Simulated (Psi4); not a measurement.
# Single-point calculation of CH6GeO

- system: CH6GeO
- method: MP2/def2-SVP, RHF (Psi4 1.11)

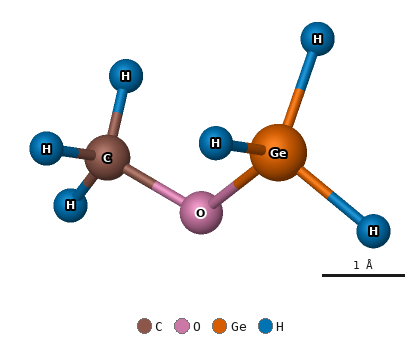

Fig. 1: The structure (ball-and-stick view, seen at a tilt). Sticks mark near contacts.

Input (calc.dat)
```
memory 1.6 GB

molecule mol {
  C     -0.486592     1.070879    -0.690903
  O     -0.682292    -0.252221    -0.258603
  Ge     0.384508    -0.873021     1.022997
  H     -1.219392     1.283979    -1.472803
  H      0.515908     1.225879    -1.112803
  H     -0.632692     1.798179     0.119497
  H      1.845208    -0.807621     0.533797
  H     -0.079092    -2.312621     1.258997
  H      0.242900    -0.128600     2.092200
  symmetry c1
}

set basis def2-SVP
set reference rhf
set num_frozen_docc 11

energy("mp2")
```

Hardware: 1 thread of Intel Xeon @ 2.50GHz (Skylake/Cascade Lake), 32 GiB of memory available, shared host.

Run as:
```bash
psi4 -i calc.dat -o calc.out -n 1
```

What the program printed
```
Psi4 1.11 release

    SCF Algorithm Type (re)set to DF.

   => Loading Basis Set <=

    Name: DEF2-SVP
    Role: ORBITAL
    Keyword: BASIS

         ---------------------------------------------------------
                                   SCF
                              RHF Reference
                        1 Threads,   1525 MiB Core
         ---------------------------------------------------------

  ==> Geometry <==

    Molecular point group: c1
    Full point group: C1

    Geometry (in Angstrom), charge = 0, multiplicity = 1:

       Center              X                  Y                   Z               Mass
    ------------   -----------------  -----------------  -----------------  -----------------
         C           -0.600974501949     1.577079653042    -1.289477849882    12.000000000000
         O           -0.796674501949     0.253979653042    -0.857177849882    15.994914619570
         GE           0.270125498051    -0.366820346958     0.424422150118    73.921177761000
         H           -1.333774501949     1.790179653042    -2.071377849882     1.007825032230
         H            0.401525498051     1.732079653042    -1.711377849882     1.007825032230
         H           -0.747074501949     2.304379653042    -0.479077849882     1.007825032230
         H            1.730825498051    -0.301420346958    -0.064777849882     1.007825032230
         H           -0.193474501949    -1.806420346958     0.660422150118     1.007825032230
         H            0.128517498051     0.377600653042     1.493625150118     1.007825032230

  Running in c1 symmetry.

  Rotational constants: A =      1.03346  B =      0.13521  C =      0.12741 [cm^-1]
  Rotational constants: A =  30982.48046  B =   4053.61220  C =   3819.80331 [MHz]
  Nuclear repulsion =  207.565273322755417

  Charge       = 0
  Multiplicity = 1
  Electrons    = 52
  Nalpha       = 26
  Nbeta        = 26

  ==> Algorithm <==

  SCF Algorithm Type is DF.
  DIIS enabled.
  MOM disabled.
  Fractional occupation disabled.
  Guess Type is SAD.
  Energy threshold   = 1.00e-08
  Density threshold  = 1.00e-08
  Integral threshold = 1.00e-12

  ==> Primary Basis <==

  Basis Set: DEF2-SVP
    Blend: DEF2-SVP
    Number of shells: 42
    Number of basis functions: 90
    Number of Cartesian functions: 95
    Spherical Harmonics?: true
    Max angular momentum: 2

   => Loading Basis Set <=

    Name: (DEF2-SVP AUX)
    Role: JKFIT
    Keyword: DF_BASIS_SCF

  ==> Integral Setup <==

  DFHelper Memory: AOs need 0.036 GiB; user supplied 1.118 GiB.
  SCF_SUBTYPE=INCORE selected. In-core MEM_DF algorithm will be used.
  Using in-core AOs.

  ==> MemDFJK: Density-Fitted J/K Matrices <==

    J tasked:                   Yes
    K tasked:                   Yes
    wK tasked:                   No
    Memory [MiB]:              1144
    Algorithm:                 Core
    Schwarz Cutoff:           1E-12
    Mask sparsity (%):       0.8395
    Fitting Condition:        1E-10

   => Auxiliary Basis Set <=

  Basis Set: (DEF2-SVP AUX)
    Blend: DEF2-UNIVERSAL-JKFIT
    Number of shells: 146
    Number of basis functions: 526
    Number of Cartesian functions: 673
    Spherical Harmonics?: true
    Max angular momentum: 5

  Minimum eigenvalue in the overlap matrix is 9.9058375178E-03.
  Reciprocal condition number of the overlap matrix is 1.8964346827E-03.
    Using symmetric orthogonalization.

  ==> Pre-Iterations <==

  SCF Guess: Superposition of Atomic Densities via on-the-fly atomic UHF (no occupation information).

   -------------------------
    Irrep   Nso     Nmo
   -------------------------
     A         90      90
   -------------------------
    Total      90      90
   -------------------------

  ==> Iterations <==

                           Total Energy        Delta E     RMS |[F,P]|

   @DF-RHF iter SAD: -2187.00520432298526   -2.18701e+03   0.00000e+00
   @DF-RHF iter   1: -2190.15712433782664   -3.15192e+00   2.31251e-02 ADIIS/DIIS
   @DF-RHF iter   2: -2190.76670984617203   -6.09586e-01   1.82794e-02 ADIIS/DIIS
   @DF-RHF iter   3: -2191.20357599485124   -4.36866e-01   1.23774e-03 ADIIS/DIIS
   @DF-RHF iter   4: -2191.20796240581285   -4.38641e-03   2.19706e-04 ADIIS/DIIS
   @DF-RHF iter   5: -2191.20821471428371   -2.52308e-04   9.48748e-05 DIIS
   @DF-RHF iter   6: -2191.20826232812897   -4.76138e-05   2.26506e-05 DIIS
   @DF-RHF iter   7: -2191.20826753837127   -5.21024e-06   7.40566e-06 DIIS
   @DF-RHF iter   8: -2191.20826811289726   -5.74526e-07   1.96402e-06 DIIS
   @DF-RHF iter   9: -2191.20826815301325   -4.01160e-08   4.18832e-07 DIIS
   @DF-RHF iter  10: -2191.20826815488772   -1.87447e-09   8.59880e-08 DIIS
   @DF-RHF iter  11: -2191.20826815497367   -8.59472e-11   2.11497e-08 DIIS
   @DF-RHF iter  12: -2191.20826815498003   -6.36646e-12   4.22826e-09 DIIS
  Energy and wave function converged.

  ==> Post-Iterations <==

    Orbital Energies [Eh]
    ---------------------

    Doubly Occupied:

       1A   -405.205043     2A    -52.133217     3A    -46.234416
       4A    -46.234301     5A    -46.233890     6A    -20.529930
       7A    -11.278135     8A     -7.193815     9A     -5.173040
      10A     -5.172078    11A     -5.170906    12A     -1.652781
      13A     -1.648798    14A     -1.645946    15A     -1.641967
      16A     -1.641437    17A     -1.304953    18A     -0.903897
      19A     -0.753154    20A     -0.623299    21A     -0.614143
      22A     -0.597424    23A     -0.504534    24A     -0.478972
      25A     -0.452191    26A     -0.428506

    Virtual:

      27A      0.141634    28A      0.189148    29A      0.200703
      30A      0.219264    31A      0.256588    32A      0.266007
      33A      0.270704    34A      0.300729    35A      0.392462
      36A      0.426852    37A      0.448058    38A      0.537684
      39A      0.573846    40A      0.582084    41A      0.631333
      42A      0.646042    43A      0.679886    44A      0.705808
      45A      0.749275    46A      0.855564    47A      0.875552
      48A      0.899445    49A      0.904309    50A      0.983690
      51A      1.078305    52A      1.121438    53A      1.233903
      54A      1.307403    55A      1.341520    56A      1.466019
      57A      1.538341    58A      1.609642    59A      1.695581
      60A      1.737958    61A      1.800910    62A      1.806998
      63A      1.843393    64A      1.940796    65A      2.011492
      66A      2.041858    67A      2.052126    68A      2.122366
      69A      2.139853    70A      2.182691    71A      2.184295
      72A      2.198769    73A      2.221937    74A      2.283709
      75A      2.541954    76A      2.644949    77A      2.647486
      78A      2.781824    79A      2.803661    80A      2.856539
      81A      3.014550    82A      3.054508    83A      3.090964
      84A      3.120552    85A      3.212132    86A      3.321135
      87A      3.388108    88A      3.441772    89A      3.588679
      90A      3.785201

    Final Occupation by Irrep:
              A
    DOCC [    26 ]
    NA   [    26 ]
    NB   [    26 ]

  @DF-RHF Final Energy: -2191.20826815498003

   => Energetics <=

    Nuclear Repulsion Energy =            207.5652733227554165
    One-Electron Energy =               -3466.6455335418822870
    Two-Electron Energy =                1067.8719920641469798
    Total Energy =                      -2191.2082681549800327

Computation Completed

Properties will be evaluated at   0.000000,   0.000000,   0.000000 [a0]

Properties computed using the SCF density matrix

 Multipole Moments:

 ------------------------------------------------------------------------------------
     Multipole            Electronic (a.u.)      Nuclear  (a.u.)        Total (a.u.)
 ------------------------------------------------------------------------------------

 L = 1.  Multiply by 2.5417464519 to convert [e a0] to [Debye]
 Dipole X            :          2.9581986           -2.5486398            0.4095588
 Dipole Y            :         -6.8962399            7.2800999            0.3838600
 Dipole Z            :          6.4022393           -6.0194300            0.3828093
 Magnitude           :                                                    0.6794335

 ------------------------------------------------------------------------------------

	total time  =          2 seconds =       0.03 minutes

  //>>>>>>>>>>>>>>>>>>>>>>>>>>>>>>>>>>>//
  //               DFMP2               //
  //<<<<<<<<<<<<<<<<<<<<<<<<<<<<<<<<<<<//

   => Loading Basis Set <=

    Name: (DEF2-SVP AUX)
    Role: RIFIT
    Keyword: DF_BASIS_MP2

	 --------------------------------------------------------
	                          DF-MP2
	      2nd-Order Density-Fitted Moller-Plesset Theory
	              RMP2 Wavefunction,   1 Threads

	 --------------------------------------------------------

   => Auxiliary Basis Set <=

  Basis Set: (DEF2-SVP AUX)
    Blend: DEF2-SVP-RI
    Number of shells: 101
    Number of basis functions: 307
    Number of Cartesian functions: 364
    Spherical Harmonics?: true
    Max angular momentum: 4

	 --------------------------------------------------------
	                 NBF =    90, NAUX =   307
	 --------------------------------------------------------
	   CLASS    FOCC     OCC    AOCC    AVIR     VIR    FVIR
	   PAIRS      11      26      15      64      64       0
	 --------------------------------------------------------

	-----------------------------------------------------------
	 ==================> DF-MP2 Energies <====================
	-----------------------------------------------------------
	 Reference Energy          =   -2191.2082681549800327 [Eh]
	 Singles Energy            =      -0.0000000000000000 [Eh]
	 Same-Spin Energy          =      -0.1458169365312043 [Eh]
	 Opposite-Spin Energy      =      -0.4231184122894662 [Eh]
	 Correlation Energy        =      -0.5689353488206705 [Eh]
	 Total Energy              =   -2191.7772035038005924 [Eh]
	-----------------------------------------------------------
	 ================> DF-SCS-MP2 Energies <==================
	-----------------------------------------------------------
	 SCS Same-Spin Scale       =       0.3333333333333333 [-]
	 SCS Opposite-Spin Scale   =       1.2000000000000000 [-]
	 SCS Same-Spin Energy      =      -0.0486056455104014 [Eh]
	 SCS Opposite-Spin Energy  =      -0.5077420947473594 [Eh]
	 SCS Correlation Energy    =      -0.5563477402577609 [Eh]
	 SCS Total Energy          =   -2191.7646158952379665 [Eh]
	-----------------------------------------------------------

	total time  =          0 seconds =       0.00 minutes

    Psi4 run time: 0:00:02.54
```

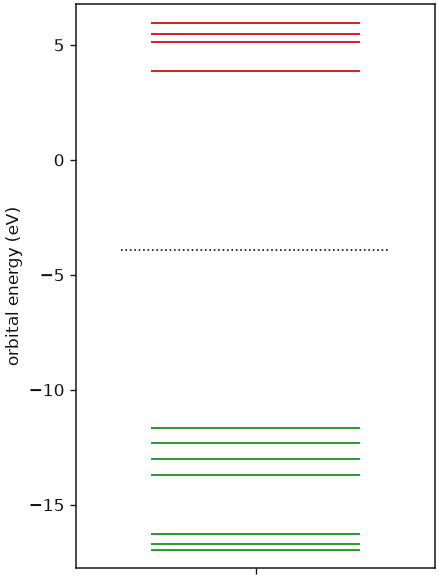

Fig. 2: Orbital energies near the frontier (SCF reference); the dotted line parts filled from empty levels, and levels within 0.02 eV of each other stand side by side. Highest filled −11.66 eV, lowest empty 3.85 eV, 15.51 eV apart.

Results in brief

| quantity | value |
| --- | --- |
| outcome | converged |
| total energy | −2191.777204 hartree |
| SCF energy | −2191.208268 hartree |
| MP2 energy | −2191.777204 hartree |
| correlation energy | −0.568935 hartree |
| basis functions | 90 |
| HOMO of the SCF reference | −11.66 eV |
| LUMO of the SCF reference | 3.85 eV |
| wall time | 4.2 s |
| peak memory | 0.24 GiB |
